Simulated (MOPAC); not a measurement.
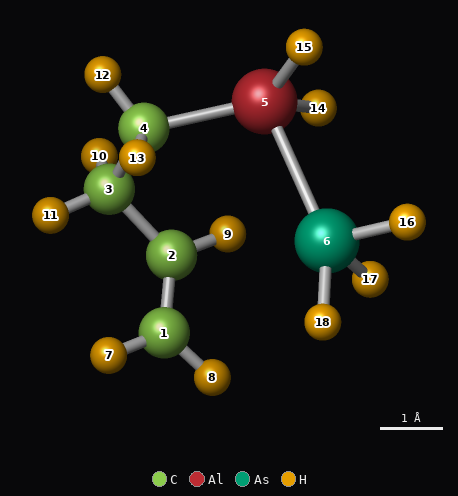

The structure as given in the input (ball-and-stick view, seen at a tilt; atoms are numbered from 1 in the order of the input). Sticks mark near contacts. Bond lengths as drawn: Al–As 2.65 Å, Al–C 2.01 Å, Al–H 1.57 Å, As–H 1.49 to 1.50 Å, C–C 1.32 to 1.55 Å and C–H 1.08 to 1.11 Å.

**Property calculation of C4H12AlAs**

- system: C4H12AlAs, SMILES C=CC[CH2][AlH2-][AsH3+]
- method: PM3, closed shell (MOPAC 23.2.5)

The geometry comes from this level: GFN2-xTB.

Input (input.mop)
```
BONDS 1SCF VECTORS PM3 AUX(PRECISION=9) THREADS=1
PM3 properties

C     0.000000  0    0.000000  0    0.000000  0   0   0   0
C     1.322702  1    0.000000  0    0.000000  0   1   0   0
C     1.490341  1  125.656830  1    0.000000  0   2   1   0
C     1.545560  1  108.247660  1  109.875230  1   3   2   1
Al    2.011697  1  116.712200  1   39.460370  1   4   3   2
As    2.652654  1   99.577250  1  -74.044150  1   5   4   3
H     1.078804  1  121.614040  1    4.202900  1   1   2   3
H     1.080310  1  116.333890  1 -177.493250  1   1   7   2
H     1.092066  1  120.488770  1 -178.363330  1   2   1   7
H     1.092940  1  108.950190  1   50.704500  1   3   2   9
H     1.094118  1  108.351460  1 -120.601540  1   3  10   2
H     1.099764  1  108.269430  1   52.694870  1   4   3  10
H     1.109436  1  104.422220  1 -114.049880  1   4  12   3
H     1.571903  1  125.428530  1 -103.982190  1   5   4  12
H     1.565541  1  113.647930  1  160.001570  1   5  14   9
H     1.488569  1  108.396190  1  -31.120920  1   6   5  15
H     1.486302  1   90.522690  1  121.246600  1   6  16  15
H     1.498864  1   90.940860  1  -90.922780  1   6  17  16
```

Launch command:
```bash
mopac input.mop
```

Output
```
MOPAC v23.2.5
PM3 CALCULATION RESULTS

 *  PM3        - The PM3 Hamiltonian to be used
 *  1SCF       - DO 1 SCF AND THEN STOP
 *  THREADS=1  - MULTI-THREADING NOT USED
 *  AUX        - OUTPUT AUXILIARY INFORMATION
 *  VECTORS    - FINAL EIGENVECTORS TO BE PRINTED
 *  BONDS      - FINAL BOND-ORDER MATRIX TO BE PRINTED
BONDS 1SCF VECTORS PM3 AUX(PRECISION=9) THREADS=1
 PM3 properties

  ATOM    CHEMICAL      BOND LENGTH      BOND ANGLE     TWIST ANGLE
 NUMBER    SYMBOL       (ANGSTROMS)      (DEGREES)       (DEGREES)
   (I)                     NA:I           NB:NA:I       NC:NB:NA:I       NA    NB    NC
     1       C          0.00000000       0.0000000       0.0000000        0     0     0
     2       C          1.32270200  *    0.0000000       0.0000000        1     0     0
     3       C          1.49034100  *  125.6568300  *    0.0000000        2     1     0
     4       C          1.54556000  *  108.2476600  *  109.8752300  *     3     2     1
     5      Al          2.01169700  *  116.7122000  *   39.4603700  *     4     3     2
     6      As          2.65265400  *   99.5772500  *  -74.0441500  *     5     4     3
     7       H          1.07880400  *  121.6140400  *    4.2029000  *     1     2     3
     8       H          1.08031000  *  116.3338900  * -177.4932500  *     1     7     2
     9       H          1.09206600  *  120.4887700  * -178.3633300  *     2     1     7
    10       H          1.09294000  *  108.9501900  *   50.7045000  *     3     2     9
    11       H          1.09411800  *  108.3514600  * -120.6015400  *     3    10     2
    12       H          1.09976400  *  108.2694300  *   52.6948700  *     4     3    10
    13       H          1.10943600  *  104.4222200  * -114.0498800  *     4    12     3
    14       H          1.57190300  *  125.4285300  * -103.9821900  *     5     4    12
    15       H          1.56554100  *  113.6479300  *  160.0015700  *     5    14     9
    16       H          1.48856900  *  108.3961900  *  -31.1209200  *     6     5    15
    17       H          1.48630200  *   90.5226900  *  121.2466000  *     6    16    15
    18       H          1.49886400  *   90.9408600  *  -90.9227800  *     6    17    16

          CARTESIAN COORDINATES

    NO.       ATOM           X           Y           Z

     1         C          0.0000      0.0000      0.0000
     2         C          1.3227      0.0000      0.0000
     3         C          2.1915      1.2109      0.0000
     4         C          2.8790      1.3133      1.3804
     5        Al          3.5059     -0.4097      2.2083
     6        As          1.1678     -1.4190      2.9507
     7         H         -0.5655      0.9162     -0.0673
     8         H         -0.5725     -0.9158      0.0248
     9         H          1.8768     -0.9401      0.0421
    10         H          2.9572      1.0984     -0.7717
    11         H          1.6066      2.1082     -0.2234
    12         H          3.6382      2.1073      1.3294
    13         H          2.1241      1.6983      2.0965
    14         H          3.8623     -1.7225      1.4206
    15         H          4.0787     -0.3763      3.6650
    16         H          1.3857     -2.2793      4.1458
    17         H          0.9717     -2.6235      2.1024
    18         H         -0.3018     -1.3514      3.2376

           Empirical Formula: C4 H12 Al As  =    18 atoms

      MOLECULAR POINT GROUP   :   C1

      RHF CALCULATION, NO. OF DOUBLY OCCUPIED LEVELS = 18

 -------------------------------------------------------------------------------
 BONDS 1SCF VECTORS PM3 AUX(PRECISION=9) THREADS=1
 PM3 properties

     1SCF WAS SPECIFIED, SO BFGS WAS NOT USED
     SCF FIELD WAS ACHIEVED

                              PM3 CALCULATION

          FINAL HEAT OF FORMATION =         96.14621 KCAL/MOL =     402.27573 KJ/MOL

          COSMO AREA              =        170.28 SQUARE ANGSTROMS
          COSMO VOLUME            =        177.74 CUBIC ANGSTROMS

          IONIZATION POTENTIAL    =          9.913638 EV
          HOMO LUMO ENERGIES (EV) =         -9.914 -2.235
          NO. OF FILLED LEVELS    =         18
          MOLECULAR WEIGHT        =        162.0419         POINT GROUP:  C1

          MOLECULAR DIMENSIONS (Angstroms)

            Atom       Atom       Distance
            H    16    H    11     6.19589
            H    15    H     8     5.57664
            H    14    H    18     3.50262

          SCF CALCULATIONS        =          1

          WALL-CLOCK TIME         =      0.016 SECONDS
          COMPUTATION TIME        =      0.019 SECONDS

  ATOM    CHEMICAL      BOND LENGTH      BOND ANGLE     TWIST ANGLE
 NUMBER    SYMBOL       (ANGSTROMS)      (DEGREES)       (DEGREES)
   (I)                     NA:I           NB:NA:I       NC:NB:NA:I       NA    NB    NC
     1       C          0.00000000       0.0000000       0.0000000        0     0     0
     2       C          1.32270200  *    0.0000000       0.0000000        1     0     0
     3       C          1.49034100  *  125.6568300  *    0.0000000        2     1     0
     4       C          1.54556000  *  108.2476600  *  109.8752300  *     3     2     1
     5      Al          2.01169700  *  116.7122000  *   39.4603700  *     4     3     2
     6      As          2.65265400  *   99.5772500  *  -74.0441500  *     5     4     3
     7       H          1.07880400  *  121.6140400  *    4.2029000  *     1     2     3
     8       H          1.08031000  *  116.3338900  * -177.4932500  *     1     7     2
     9       H          1.09206600  *  120.4887700  * -178.3633300  *     2     1     7
    10       H          1.09294000  *  108.9501900  *   50.7045000  *     3     2     9
    11       H          1.09411800  *  108.3514600  * -120.6015400  *     3    10     2
    12       H          1.09976400  *  108.2694300  *   52.6948700  *     4     3    10
    13       H          1.10943600  *  104.4222200  * -114.0498800  *     4    12     3
    14       H          1.57190300  *  125.4285300  * -103.9821900  *     5     4    12
    15       H          1.56554100  *  113.6479300  *  160.0015700  *     5    14     9
    16       H          1.48856900  *  108.3961900  *  -31.1209200  *     6     5    15
    17       H          1.48630200  *   90.5226900  *  121.2466000  *     6    16    15
    18       H          1.49886400  *   90.9408600  *  -90.9227800  *     6    17    16

                             CARTESIAN COORDINATES

   1    C        0.000000000     0.000000000     0.000000000
   2    C        1.322702000     0.000000000     0.000000000
   3    C        2.191465249     1.210936296     0.000000000
   4    C        2.879045048     1.313263472     1.380405333
   5   Al        3.505941267    -0.409659577     2.208331727
   6   As        1.167836401    -1.418956455     2.950732352
   7    H       -0.565503232     0.916237260    -0.067330884
   8    H       -0.572520438    -0.915790989     0.024837659
   9    H        1.876782951    -0.940120766     0.042135401
  10    H        2.957232734     1.098373000    -0.771652452
  11    H        1.606599468     2.108222863    -0.223389869
  12    H        3.638202239     2.107342231     1.329413770
  13    H        2.124133629     1.698262907     2.096458699
  14    H        3.862294681    -1.722452156     1.420634495
  15    H        4.078703288    -0.376276556     3.664953800
  16    H        1.385720960    -2.279344834     4.145761985
  17    H        0.971733608    -2.623493274     2.102364283
  18    H       -0.301771552    -1.351352365     3.237569313

           Empirical Formula: C4 H12 Al As  =    18 atoms

      MOLECULAR POINT GROUP   :   C1

                EIGENVECTORS

   Root No.      10        11        12        13        14        15        16        17

                10 A      11 A      12 A      13 A      14 A      15 A      16 A      17 A

               -13.567   -13.325   -12.229   -12.188   -11.687   -10.879   -10.610   -10.157

  S   C    1    0.0320   -0.0677    0.0192   -0.0567   -0.0216    0.0117   -0.0097    0.0130
  Px  C    1    0.1500   -0.1204    0.0710   -0.1313   -0.0525    0.0463   -0.0160    0.0014
  Py  C    1    0.2499    0.0925    0.1580    0.2890   -0.1730    0.0084    0.0755    0.0378
  Pz  C    1    0.0852   -0.0731    0.0522    0.0126    0.0998   -0.1758    0.0642    0.6553
  S   C    2   -0.0413    0.0180   -0.0824    0.0406    0.0587   -0.0176    0.0487   -0.0170
  Px  C    2   -0.1791    0.1492   -0.1278    0.1461    0.0935   -0.0521    0.0496   -0.0134
  Py  C    2    0.0609   -0.0139   -0.1414   -0.3573    0.2385   -0.0007   -0.1146    0.0005
  Pz  C    2    0.1350   -0.1394    0.0580    0.0653    0.1004   -0.1778    0.0759    0.5773
  S   C    3    0.0013   -0.0834   -0.0025   -0.0640    0.0358    0.0048    0.0414   -0.0160
  Px  C    3    0.2104   -0.2286    0.2296   -0.0722   -0.2937    0.0845    0.1147    0.0226
  Py  C    3   -0.0292    0.0593    0.0998    0.3345   -0.0798   -0.0400    0.0095   -0.0065
  Pz  C    3    0.2160   -0.3664   -0.0841    0.1687    0.1263    0.0237    0.1177   -0.2182
  S   C    4    0.0557   -0.0520   -0.0043   -0.0471    0.0028    0.0450   -0.0399   -0.0530
  Px  C    4    0.1163    0.1295   -0.0998    0.0313    0.3390   -0.2440   -0.0816    0.0632
  Py  C    4   -0.0708    0.1805   -0.1632    0.2124    0.0860   -0.0220    0.0561   -0.0012
  Pz  C    4   -0.3389    0.3950    0.0298   -0.1677   -0.1553    0.0526   -0.1330    0.2221
  S  Al    5   -0.0250   -0.0075    0.2625   -0.0755    0.2041    0.1413   -0.0229    0.0318
  Px Al    5    0.0183    0.0133   -0.0774    0.0562    0.1948    0.2886    0.1434    0.0369
  Py Al    5   -0.0655    0.0285   -0.1252   -0.1519   -0.1475   -0.2394    0.2180    0.0046
  Pz Al    5   -0.2133    0.0054    0.1049   -0.0750    0.0941   -0.0627    0.5663   -0.0650
  S  As    6   -0.0274   -0.0025    0.2689   -0.0537    0.0351   -0.3552   -0.1152   -0.1583
  Px As    6   -0.0534   -0.1501    0.0726   -0.0683   -0.0457   -0.3037   -0.0857   -0.0639
  Py As    6   -0.1838   -0.0253    0.4701    0.0228    0.1225   -0.2816   -0.1351   -0.1198
  Pz As    6   -0.3722   -0.3937   -0.1276    0.1580   -0.0308    0.1069   -0.0606    0.0788
  S   H    7    0.1127    0.0937    0.1017    0.2754   -0.1370   -0.0010    0.0671    0.0028
  S   H    8   -0.2127   -0.0359   -0.1508   -0.2103    0.1663   -0.0179   -0.0598   -0.0145
  S   H    9   -0.0961    0.1075    0.0371    0.3694   -0.0929   -0.0157    0.0990    0.0044
  S   H   10    0.0003    0.0346    0.1881   -0.2134   -0.2435    0.0569    0.0163    0.1766
  S   H   11   -0.1462    0.1696   -0.0149    0.2412    0.0724   -0.0792   -0.0449    0.0184
  S   H   12    0.0647    0.1418   -0.1666    0.1300    0.2855   -0.1505   -0.0301    0.0056
  S   H   13   -0.2474    0.1688    0.0515   -0.0786   -0.2732    0.1973   -0.0265    0.0791
  S   H   14    0.0910    0.0029    0.2569    0.0832    0.2852    0.4246   -0.3974    0.0864
  S   H   15   -0.1575   -0.0167    0.2847   -0.0941    0.3227    0.1925    0.5096    0.0013
  S   H   16   -0.2510   -0.3766   -0.2870    0.1107   -0.1080    0.0979   -0.0400    0.1636
  S   H   17    0.3769    0.3035   -0.2313   -0.1520   -0.0698    0.1164    0.1861    0.0185
  S   H   18   -0.0630    0.0781    0.1159    0.0993    0.1189    0.2688    0.0256    0.0408

   Root No.      18        19        20        21        22        23        24        25

                18 A      19 A      20 A      21 A      22 A      23 A      24 A      25 A

                -9.914    -2.235     0.335     0.561     0.655     0.910     1.074     1.161

  S   C    1    0.0155    0.0065   -0.0161    0.0127    0.0028    0.0018    0.0008   -0.0196
  Px  C    1    0.0052   -0.0027    0.0037   -0.0005    0.0021   -0.0043   -0.0023    0.0105
  Py  C    1   -0.0115   -0.0027    0.0087   -0.0032   -0.0017   -0.0087    0.0078   -0.0351
  Pz  C    1    0.0712    0.0484   -0.0703    0.1075    0.0099   -0.2082    0.1229   -0.6293
  S   C    2    0.0483    0.0210   -0.0128    0.0160   -0.0015    0.0056    0.0094   -0.0016
  Px  C    2    0.0353    0.0115   -0.0064    0.0063   -0.0057    0.0008    0.0064   -0.0167
  Py  C    2    0.1106   -0.0271    0.0293   -0.0227   -0.0007    0.0284   -0.0007   -0.0058
  Pz  C    2    0.0471    0.0102    0.0229   -0.0563    0.0062    0.2056   -0.1262    0.6543
  S   C    3    0.0261    0.0070    0.0066    0.0013   -0.0001    0.0195    0.0373    0.0154
  Px  C    3    0.1298    0.0000    0.0086   -0.0004   -0.0057    0.0225    0.0200   -0.0019
  Py  C    3   -0.1854   -0.0033    0.0093   -0.0045   -0.0061    0.0333    0.0046   -0.0213
  Pz  C    3    0.0359    0.0236    0.0170    0.0009   -0.0010    0.0460    0.0405    0.0346
  S   C    4   -0.1467   -0.0205   -0.1049    0.0437    0.0300   -0.2707   -0.0204    0.0103
  Px  C    4   -0.2337   -0.0773   -0.0341    0.0205    0.0098   -0.1196   -0.0166    0.0938
  Py  C    4    0.6080    0.0144    0.1105   -0.0572   -0.0451    0.3499    0.0326   -0.1104
  Pz  C    4   -0.1068    0.0204   -0.0447    0.0042    0.0153   -0.0478   -0.0237    0.1395
  S  Al    5   -0.2405   -0.1025   -0.0357   -0.0098   -0.0380    0.0256   -0.0111   -0.0118
  Px Al    5    0.0343    0.7947    0.1222    0.0291    0.2507   -0.2801    0.0193    0.1239
  Py Al    5   -0.4119    0.2595    0.2161   -0.0213   -0.0122    0.5253    0.4090   -0.1067
  Pz Al    5    0.1632   -0.2303   -0.1193    0.1217   -0.0336   -0.3086    0.5559    0.2277
  S  As    6    0.1018    0.3357   -0.2514    0.0029   -0.0819    0.0427    0.0055    0.0073
  Px As    6    0.0615   -0.0512    0.1356    0.1205    0.6996    0.0966    0.0073   -0.0341
  Py As    6    0.1060    0.0255    0.6495    0.1302   -0.1793   -0.1960   -0.0670    0.0144
  Pz As    6   -0.0372    0.0054   -0.1131    0.7060   -0.0967    0.1452   -0.1369    0.0305
  S   H    7   -0.0251    0.0062   -0.0018   -0.0004    0.0003   -0.0066   -0.0015    0.0241
  S   H    8    0.0234   -0.0017    0.0070   -0.0003    0.0032    0.0073   -0.0004    0.0093
  S   H    9   -0.0647    0.0246   -0.0032    0.0141    0.0090   -0.0197    0.0232    0.0038
  S   H   10    0.1122    0.0020    0.0049   -0.0112    0.0010    0.0333   -0.0142    0.1011
  S   H   11   -0.2394   -0.0044   -0.0231    0.0105    0.0076   -0.0646   -0.0265    0.0324
  S   H   12    0.1856   -0.0883    0.0061   -0.0123   -0.0219    0.0362   -0.0218    0.0245
  S   H   13    0.2251    0.0849    0.0200   -0.0063    0.0161    0.0061   -0.0443   -0.0044
  S   H   14    0.0017    0.0011    0.0636    0.0708   -0.1281    0.2370    0.5013    0.0183
  S   H   15   -0.1084   -0.0042    0.0144   -0.1403   -0.0835    0.2682   -0.4405   -0.1903
  S   H   16   -0.0800   -0.0975    0.4069   -0.4476   -0.1090   -0.1854    0.0556   -0.0139
  S   H   17   -0.0639   -0.1017    0.4382    0.4543   -0.0883   -0.0471   -0.0993    0.0185
  S   H   18   -0.0378   -0.2731    0.0997   -0.0219    0.5910    0.0656    0.0269   -0.0250

              NET ATOMIC CHARGES AND DIPOLE CONTRIBUTIONS

  ATOM NO.   TYPE          CHARGE      No. of ELECS.   s-Pop       p-Pop
    1          C          -0.192333        4.1923     1.18132     3.01101
    2          C          -0.137363        4.1374     1.20006     2.93730
    3          C          -0.044370        4.0444     1.14560     2.89877
    4          C          -0.321652        4.3217     1.22498     3.09667
    5         Al           0.363056        2.6369     0.49580     2.14115
    6         As           0.602147        4.3979     1.62992     2.76793
    7          H           0.085731        0.9143     0.91427
    8          H           0.076678        0.9233     0.92332
    9          H           0.102567        0.8974     0.89743
   10          H           0.054797        0.9452     0.94520
   11          H           0.047053        0.9529     0.95295
   12          H           0.059650        0.9404     0.94035
   13          H           0.043047        0.9570     0.95695
   14          H          -0.167038        1.1670     1.16704
   15          H          -0.161811        1.1618     1.16181
   16          H          -0.149631        1.1496     1.14963
   17          H          -0.140795        1.1408     1.14079
   18          H          -0.119734        1.1197     1.11973
 DIPOLE           X         Y         Z       TOTAL
 POINT-CHG.    -0.941     0.056     0.564     1.098
 HYBRID        -1.689    -1.003     0.272     1.983
 SUM           -2.630    -0.947     0.836     2.917

          ATOMIC ORBITAL ELECTRON POPULATIONS

     Atom    s        px        py        pz
    1  C   1.18132   0.96254   1.01079   1.03768
    2  C   1.20006   0.96314   1.00297   0.97119
    3  C   1.14560   0.97163   0.94732   0.97982
    4  C   1.22498   1.01616   1.10677   0.97374
    5 Al   0.49580   0.37274   0.85022   0.91819
    6 As   1.62992   0.92472   0.96790   0.87530
    7  H   0.91427
    8  H   0.92332
    9  H   0.89743
   10  H   0.94520
   11  H   0.95295
   12  H   0.94035
   13  H   0.95695
   14  H   1.16704
   15  H   1.16181
   16  H   1.14963
   17  H   1.14079
   18  H   1.11973

          BONDING CONTRIBUTION OF EACH M.O.

  1.7809  1.8156  1.4359  1.8548  1.9239  2.0521  2.0772  2.0309  2.0027  2.0093
  2.0218  1.7553  2.0377  2.0265  1.6086  1.8289  1.9216  1.9332 -1.0415 -1.9070
 -1.9850 -1.8727 -2.0448 -2.1290 -2.0083 -2.0884 -1.4403 -1.9142 -2.0347 -1.9811
 -1.9615 -1.9683 -1.9537 -1.9421 -1.9351 -1.9091

            (VALENCIES)   BOND ORDERS

     1  C     (3.960)     2  C 1.961     8  H 0.974     7  H 0.970     4  C 0.018    10  H 0.011

     2  C     (3.954)     1  C 1.961     3  C 0.996     9  H 0.951

     3  C     (3.969)     2  C 0.996     4  C 0.985    11  H 0.976    10  H 0.974

     4  C     (3.893)     3  C 0.985    13  H 0.967    12  H 0.967     5 Al 0.903     1  C 0.018    15  H 0.018
                         14  H 0.017

     5 Al     (3.199)    15  H 0.917    14  H 0.913     4  C 0.903     6 As 0.370    18  H 0.027    13  H 0.019
                         12  H 0.018

     6 As     (3.286)    17  H 0.972    16  H 0.965    18  H 0.945     5 Al 0.370

     7  H     (0.993)     1  C 0.970

     8  H     (0.994)     1  C 0.974

     9  H     (0.989)     2  C 0.951

    10  H     (0.997)     3  C 0.974     1  C 0.011

    11  H     (0.998)     3  C 0.976

    12  H     (0.996)     4  C 0.967     5 Al 0.018

    13  H     (0.998)     4  C 0.967     5 Al 0.019

    14  H     (0.972)     5 Al 0.913    15  H 0.022     4  C 0.017

    15  H     (0.974)     5 Al 0.917    14  H 0.022     4  C 0.018

    16  H     (0.978)     6 As 0.965

    17  H     (0.980)     6 As 0.972

    18  H     (0.986)     6 As 0.945     5 Al 0.027

 *                    *
 * JOB ENDED NORMALLY *
 *                    *

 TOTAL JOB TIME:             0.03 SECONDS

 == MOPAC DONE ==
```

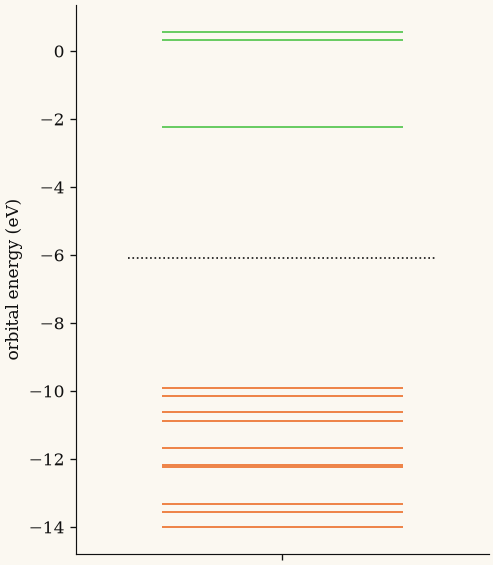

Orbital energies near the frontier; the dotted line parts filled from empty levels, and levels within 0.02 eV of each other stand side by side. Highest filled −9.91 eV, lowest empty −2.24 eV, 7.67 eV apart.

Summary

| quantity | value |
| --- | --- |
| outcome | converged |
| heat of formation | 96.15 kcal/mol |
| basis functions | 36 |
| HOMO | −9.91 eV |
| LUMO | −2.23 eV |
| dipole moment | 2.92 D |
| hardware | 1 thread of Arm Neoverse N1, 98 GiB of memory available, shared host |
| peak memory | 0.12 GiB |

MOPAC's energies along a path are heats of formation.
